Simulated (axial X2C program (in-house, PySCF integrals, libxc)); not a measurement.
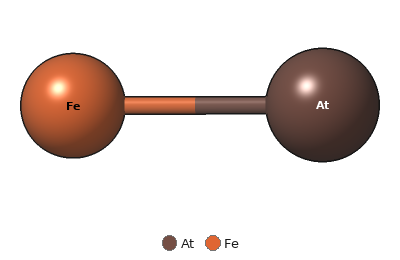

**Figure 1.** The molecule at the reference distance of 2.654 Å.

Run report: AtFe, relativistic diatomic calculation

- system: AtFe, single determinant with Ω = 9/2.
- method: PBE0, two-component X2C with atomic mean-field Coulomb and Gaunt terms, At dyall-cv3z, Fe dyall-cv3z (cores contracted) (axial X2C program (in-house, PySCF integrals, libxc))

### The input
```
{"zs": [85, 26], "q": 0, "bas": ["dyall-cv3z", "dyall-cv3z"], "levels": ["PBE0", "HF", "BLYP"], "cc": true, "r0": 2.63, "thr": -1.0, "nmax": 90, "npts": 10, "nst": 2, "ntry": 6}
```

The line is the task of a batch: nuclear charges, charge, bases, the levels to run, a first guess of the distance and further settings. This report covers PBE0 with spin-orbit coupling. The log is that of the reference distance 2.654 Å.

The run was one of a batch that the task file lists, launched with:
```bash
python <driver script> task.json out
```

### Log
```
two-component X2C + atomic mean field  PBE0
basis functions 256  fitting functions 1417  grid points 5802
iter        total energy     max residual
   1     -24156.769750545     1.03e+01
   2     -24156.862351082     2.02e-02
   3     -24156.862370504     1.50e-02
   4     -24156.862373288     2.14e-03
   5     -24156.862375836     3.73e-03
   6     -24156.862376224     6.88e-04
   7     -24156.862376320     4.74e-04
   8     -24156.862376359     2.16e-04
   9     -24156.862376392     3.95e-04
  10     -24156.862376400     1.39e-05
converged
one-electron -33844.59452597  Coulomb 9747.56216605  exact exchange -117.43229184  xc functional -359.72931562  nuclear repulsion 440.64869485  atomic mean-field constant -23.31710387
```

### The points of the curve

| R (Å) | E (hartree) | dipole (D; origin at the first atom, positive when the second is positive) | highest filled (eV) | lowest empty (eV) |
| --- | --- | --- | --- | --- |
| 2.415 | −24156.853479 | 0.85 | −5.28 | −2.94 |
| 2.495 | −24156.858976 | 1.19 | −5.38 | −2.99 |
| 2.574 | −24156.861712 | 1.55 | −5.48 | −3.05 |
| 2.654 | −24156.862376 | 1.91 | −5.56 | −3.12 |
| 2.747 | −24156.861219 | 2.33 | −5.64 | −3.20 |
| 2.840 | −24156.858597 | 2.74 | −5.71 | −3.28 |
| 2.959 | −24156.853831 | 3.23 | −5.76 | −3.39 |

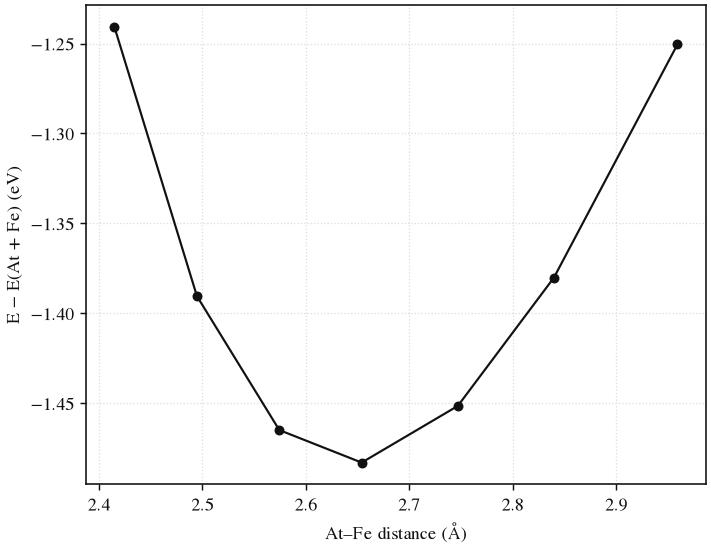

**Figure 2.** Energy at 7 bond lengths, for one set of occupations held fixed; the line joins the points. A polynomial of degree 5 through 7 points gives rₑ = 2.644 Å, ωₑ = 205.4 cm⁻¹, ωₑxₑ = 0.57 cm⁻¹ and Bₑ = 0.05458 cm⁻¹. The minimum lies 1.48 eV below At + Fe, each computed as one determinant at the same level.

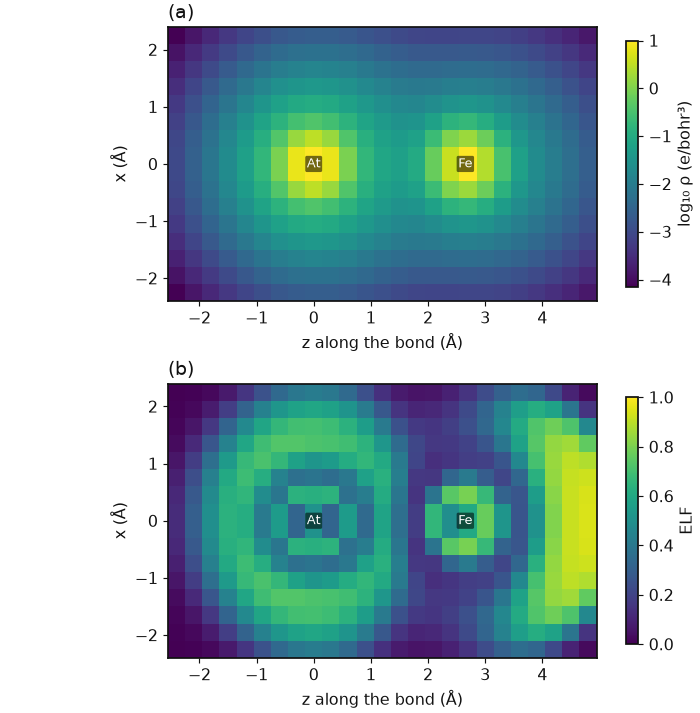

**Figure 3.** (a) electron density on a logarithmic scale; (b) electron localisation function, in a plane that holds the axis, at 2.65 Å, on points 0.3 Å apart (one half computed, the other mirrored); the structure near the nuclei is finer than these points.

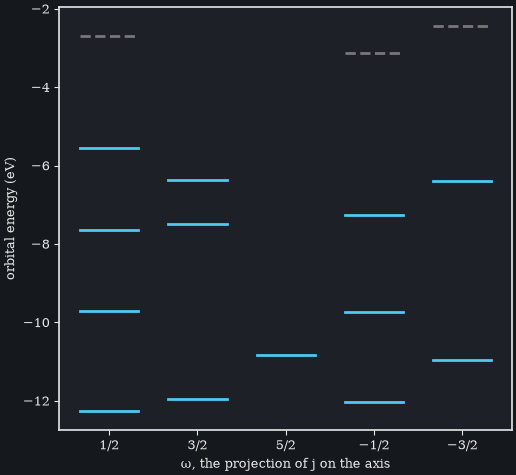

**Figure 4.** Orbital energies near the frontier at 2.65 Å, filled (solid) and empty (dashed). The highest filled spinor (1/2; 38 % Fe s, 28 % Fe p) lies at −5.56 eV, the lowest empty one (−1/2; 56 % Fe d, 40 % Fe s) at −3.12 eV.

### Summary

| quantity | value |
| --- | --- |
| outcome | converged |
| bond length rₑ | 2.644 Å |
| ωₑ | 205.4 cm⁻¹ |
| energy at the minimum | −24156.86239 hartree |
| depth below the fragments | 1.48 eV |
| hardware | 1 thread of AMD EPYC (Zen 5), 24 GiB of memory available, shared host |
| wall time | 11 s |
| peak memory | 1.1 GiB |

### Notes

Limits: 7 of the 10 points asked for were kept.
